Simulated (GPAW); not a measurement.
# Si₃N₄: crystal density minus free atoms

Si₃N₄ in the hexagonal space group P6₃/m; a = 7.684 Å and c = 2.937 Å. The map shows the electron density less that of free, spherical, neutral atoms set at the same places, in a plane through a Si atom and its nearest N neighbour. It comes from a density by PBE in GPAW (a 550 eV cutoff and 3 × 3 × 6 k-points). The cell and the atoms were relaxed with PBE first. Red marks more electrons than in the free atoms, blue fewer; grey discs hide the 0.65 Å about each nucleus in or near the plane.

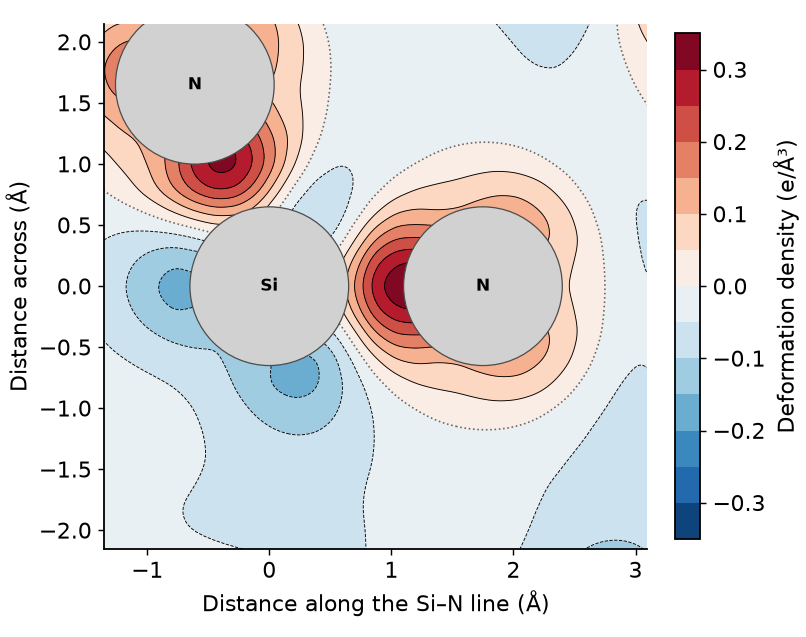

Si and N are 1.75 Å apart. Halfway between them the deformation density is 0.292 e/Å³. This pile-up between the nuclei is the sign of a covalent bond. Summed over the region nearest to each atom, the charges are N −0.35 e and Si +0.47 e (positive: electrons lost). In the whole cell, more than half an ångström from the nuclei, the deformation density runs from −0.190 to 0.368 e/Å³.

Unless a measurement is named, the values are calculated.

Cost of the run (GPAW, SCF and density, PBE, Si3N4, 14 atoms, k-mesh 6×3×3, cutoff 550 eV): 28 s of wall time on 4 MPI ranks of Intel Xeon Platinum 8259CL at 2.50GHz (Skylake/Cascade Lake), shared host.
